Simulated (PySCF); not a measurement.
# C7H6N2O: a tour of settings, part 2 of 2

PySCF 2.14.0. Atoms count from 0. Earlier steps stand in the parts before.

### Step 4. Nuclear shieldings: PBE0/pcSseg-1

What the job is given:

```
{"job": {"kind": "nmr", "xc": "PBE0", "basis": "pcSseg-1", "pop": true, "scf": {"conv": 1e-08}}, "charge": 0, "multiplicity": 1}
C     -0.509244    -2.304587    -0.618829
C     -0.399469    -1.016541    -0.268556
C     -1.553770    -0.219974    -0.104910
C     -2.624387     0.339060    -0.000755
C     -3.792134     1.020419     0.131208
N     -4.792005     1.578723     0.237480
N      0.841466    -0.417359    -0.053996
C      1.043828     0.889588     0.305200
C      2.509313     1.228447     0.459884
O      0.141238     1.671072     0.475595
H      0.357804    -2.928742    -0.748588
H     -1.471241    -2.752208    -0.780608
H      1.642439    -1.019478    -0.180710
H      2.603582     2.273149     0.740616
H      2.959272     0.607556     1.232225
H      3.035708     1.059819    -0.477620
```

Method: GIAO PBE0/pcSseg-1 NMR shielding, non-relativistic, gas phase.

Log:

```text
final grid: 143880 points
cycle   1  E = -454.2277493505  dE =  1.895e+00  |g| = 9.346e-01  |ddm| = 4.155e+00
cycle   2  E = -453.5463780666  dE =  6.814e-01  |g| = 2.038e+00  |ddm| = 3.279e+00
cycle   3  E = -454.4053487717  dE = -8.590e-01  |g| = 1.865e-01  |ddm| = 2.482e+00
cycle   4  E = -454.4114800596  dE = -6.131e-03  |g| = 9.448e-02  |ddm| = 1.940e-01
cycle   5  E = -454.4130183473  dE = -1.538e-03  |g| = 5.358e-02  |ddm| = 1.059e-01
cycle   6  E = -454.4137544065  dE = -7.361e-04  |g| = 1.059e-02  |ddm| = 4.570e-02
cycle   7  E = -454.4137771917  dE = -2.279e-05  |g| = 4.206e-03  |ddm| = 1.139e-02
cycle   8  E = -454.4137811825  dE = -3.991e-06  |g| = 1.495e-03  |ddm| = 5.153e-03
cycle   9  E = -454.4137816760  dE = -4.935e-07  |g| = 5.248e-04  |ddm| = 1.422e-03
cycle  10  E = -454.4137817196  dE = -4.360e-08  |g| = 2.805e-04  |ddm| = 6.404e-04
cycle  11  E = -454.4137817314  dE = -1.175e-08  |g| = 1.712e-04  |ddm| = 3.749e-04
cycle  12  E = -454.4137817375  dE = -6.156e-09  |g| = 1.935e-05  |ddm| = 1.488e-04
converged SCF energy = -454.4137817375

GIAO shielding tensors (ppm)
atom      isotropic    diamagn.    paramagn.     s11        s22        s33       span
  0 C       73.063     251.655    -178.592    -36.122     96.997    158.313    194.435
  1 C       56.467     251.883    -195.416    -48.931     74.795    143.537    192.468
  2 C      110.079     249.034    -138.956      2.240     14.007    313.989    311.749
  3 C      103.649     247.750    -144.101     52.384     59.769    198.793    146.409
  4 C       75.096     267.663    -192.568    -32.732    -32.461    290.481    323.213
  5 N      -54.501     342.910    -397.411   -224.398   -214.645    275.541    499.939
  6 N      109.727     334.395    -224.668     10.580    132.986    185.614    175.034
  7 C       20.047     245.796    -225.748    -80.127     47.260     93.009    173.136
  8 C      162.711     250.899     -88.188    136.743    156.185    195.206     58.463
  9 O     -134.844     403.689    -538.533   -486.353   -233.139    314.960    801.313
 10 H       26.505      30.041      -3.536     23.487     25.096     30.932      7.445
 11 H       26.378      28.577      -2.200     23.434     24.702     30.998      7.564
 12 H       25.649      36.327     -10.677     20.627     27.067     29.254      8.627
 13 H       29.768      27.270       2.497     25.786     28.142     35.375      9.588
 14 H       29.752      28.620       1.132     26.181     28.853     34.224      8.043
 15 H       29.759      28.687       1.072     26.179     28.873     34.226      8.047
```

It took 35 s on 1 thread of Intel Xeon Platinum 8488C, shared host; peak memory 1.1 GiB.

Key values: δ C7 166.9, C1 130.5, C0 113.9, C4 111.8, H12 6.07, H11 5.34 ppm.

### Step 5. Shielding tensors: HCTH407/6-31G*

The job, as its differences from that of step 4:

```diff
@@ -1,2 +1,2 @@
-{"job": {"kind": "nmr", "xc": "PBE0", "basis": "pcSseg-1", "pop": true, "scf": {"conv": 1e-08}}, "charge": 0, "multiplicity": 1}
+{"job": {"kind": "nmr", "xc": "HCTH407", "basis": "6-31G*", "pop": true, "scf": {"max_cycle": 2}}, "charge": 0, "multiplicity": 1}
 C     -0.509244    -2.304587    -0.618829
```

Method: GIAO HCTH407/6-31G* NMR shielding, non-relativistic, gas phase.

Log:

```text
final grid: 143880 points
cycle   1  E = -454.6608474990  dE =  1.634e+00  |g| = 1.047e+00  |ddm| = 5.494e+00
cycle   2  E = -451.5444618084  dE =  3.116e+00  |g| = 2.952e+00  |ddm| = 4.908e+00
SCF not converged, last energy = -451.5444618084
```

Wall time 5.8 s (1 thread of Intel Xeon Platinum 8488C, shared host); peak memory 0.7 GiB.

Diagnosis: The cap of 2 cycles ended the SCF at a gradient of 3.0e+00. The remedy is to raise the cap. Numbers printed on the way are no properties of the molecule.

### Step 6. TDDFT and polarisability: X3LYP/def2-SVPD

The job, as its differences from that of step 5:

```diff
@@ -1,2 +1,2 @@
-{"job": {"kind": "nmr", "xc": "HCTH407", "basis": "6-31G*", "pop": true, "scf": {"max_cycle": 2}}, "charge": 0, "multiplicity": 1}
+{"job": {"kind": "uv", "xc": "X3LYP", "basis": "def2-SVPD", "nstates": 1, "ntriplets": 2, "tda": false, "scf": {"conv": 1e-06}}, "charge": 0, "multiplicity": 1}
 C     -0.509244    -2.304587    -0.618829
```

Level: TDDFT X3LYP/def2-SVPD, vertical, gas phase, core orbitals frozen in the response.

Log:

```text
final grid: 143880 points
cycle   1  E = -454.2895028090  dE =  1.781e+00  |g| = 9.470e-01  |ddm| = 3.060e+01
cycle   2  E = -453.4565607874  dE =  8.329e-01  |g| = 2.186e+00  |ddm| = 8.890e+00
cycle   3  E = -454.4753366678  dE = -1.019e+00  |g| = 2.168e-01  |ddm| = 4.138e+00
cycle   4  E = -454.4839887610  dE = -8.652e-03  |g| = 1.091e-01  |ddm| = 9.826e-01
cycle   5  E = -454.4860348306  dE = -2.046e-03  |g| = 6.263e-02  |ddm| = 2.652e-01
cycle   6  E = -454.4870902396  dE = -1.055e-03  |g| = 1.314e-02  |ddm| = 1.474e-01
cycle   7  E = -454.4871262416  dE = -3.600e-05  |g| = 5.298e-03  |ddm| = 6.184e-02
cycle   8  E = -454.4871329153  dE = -6.674e-06  |g| = 1.931e-03  |ddm| = 1.671e-02
cycle   9  E = -454.4871337082  dE = -7.929e-07  |g| = 7.154e-04  |ddm| = 5.532e-03
converged SCF energy = -454.4871337082

Static polarisability (au): isotropic 110.322, principal 59.202 108.507 163.256

Singlet excitations
state   eV       nm        f      main configurations
  1   4.0342    307.3   0.00012   H-1->L 0.94

Triplet excitations (Tamm-Dancoff, eV): 2.7842 3.8008
```

Run time: 42 s. Hardware: 1 thread of Intel Xeon Platinum 8488C, shared host; peak memory 1.2 GiB.

This run: HOMO -7.04 eV, LUMO -2.23 eV; lowest singlet 4.03 eV.

### Step 7. Side by side: electronic excitations

Excitations and ground-state properties, with basis size and wall time:

| run | lowest singlet (eV) | brightest (eV) | f | gap (eV) | α (Å³) | μ (D) | functions | time |
| --- | --- | --- | --- | --- | --- | --- | --- | --- |
| PBE0/def2-SVPD | 4.12 | 6.36 | 0.300 | 5.06 | 16.17 | 8.31 | 251 | 55 s |
| X3LYP/def2-SVPD | 4.03 | 4.03 | 0.000 | 4.80 | 16.35 | 8.31 | 251 | 42 s |

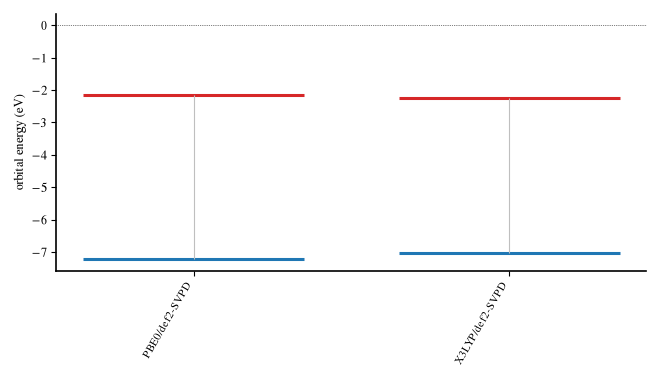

HOMO (blue) and LUMO (red) run by run.

### Step 8. Summary of results

The summary covers parts 1 to 2.

```
                                                                  quantity                                             value
                                           lowest singlet (PBE0/def2-SVPD)                       4.12 eV (301 nm), f = 0.000
                                  brightest single state of those computed                      state 10, 6.36 eV, f = 0.300
potential on the surface of density 0.002 e/bohr³, 1st and 99th percentile                                -1.77 V and 2.68 V
                                    13C shifts against TMS (PBE0/pcSseg-1)  166.9, 130.5, 113.9, 111.8, 83.3, 76.8, 24.2 ppm
    1H shifts against TMS (PBE0/pcSseg-1, means over atoms taken as alike)                        6.07, 5.34, 5.21, 1.96 ppm
                                    15N shifts against NH3 (PBE0/pcSseg-1)                                  322.2, 158.0 ppm
                                    17O shifts against H2O (PBE0/pcSseg-1)                                         470.9 ppm
                                               range of the lowest singlet                                   4.03 to 4.12 eV
                                             property runs in this session   5, of which 1 failed and 0 gave unsound results
```

Single values in the summary come from the first sound run of each kind (PBE0/def2-SVPD; PBE0/pcSseg-1), which need not be the best level. The first singlet state (HOMO−1→LUMO 0.93) lies at 4.12 eV and is dark; of the 12 states computed, the strongest absorption comes from state 10 at 6.36 eV. At PBE0/def2-SVPD, counted by nearest atom on the grid, the HOMO lies on C0 30 %; N6 14 %, the LUMO on C0, C3 about 18 % each; C1, C2 about 13 % each. The most deshielded carbon is C7 (amide carbonyl carbon), at 166.9 ppm: it is a carbonyl in resonance with an O or N lone pair, the region of acids, esters and amides. At PBE0/pcSseg-1: The widest tensor belongs to O9: span 801 ppm, with a paramagnetic part of -539 ppm. The lowest singlet runs from 4.03 eV (X3LYP/def2-SVPD) to 4.12 eV (PBE0/def2-SVPD), while the orbital gap spans 4.80 to 5.06 eV. Some runs use the Tamm-Dancoff approximation and others full TDDFT, which shifts states apart from functional and basis. The lowest state need not be the same one in every run. The runs solved for a few states only, so the brightest column depends on that window.
